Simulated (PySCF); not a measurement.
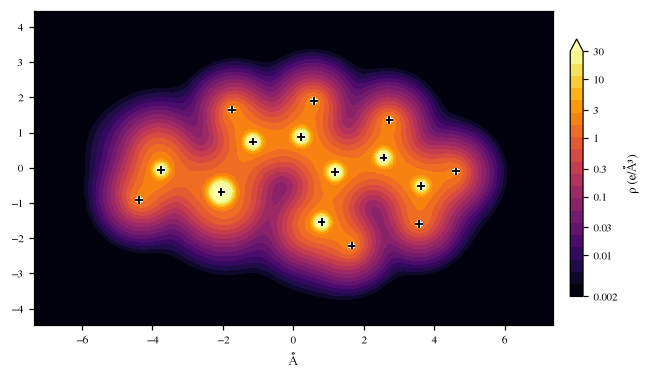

The total electron density on a plane through atoms (crosses mark nuclei in the plane).

Method: PySCF, PBE0/pcSseg-1, SCF density, gas phase, non-relativistic.

Candidates:
A. C$_{7}$H$_{10}$FNO (SMILES C#C[C@H](CCF)C(=O)NC)
B. C$_{8}$H$_{13}$S (SMILES C=C[C+](C)/C=C\SCC) (charge +1)
C. C$_{6}$H$_{11}$ClOSi (SMILES CC(C)=C(C=O)C[SiH2]Cl)

### Which candidate gave the map?

Candidate B: C$_{8}$H$_{13}$S on the plane of atoms C3, C5 and H16, which holds C, S and H. C–C (1.34 Å): ρ is about 2.3 e/Å³ halfway. C–S (1.69 Å): ρ is about 1.5 e/Å³ halfway.

Timing: 3 timed runs behind this (PBE0/pcSseg-1 NMR shielding; inputs of 20 to 22 atoms) needed 87 s to 1.7 min of wall time each, on one thread of Intel Xeon at 2.7 GHz. The hosts were shared with other jobs.
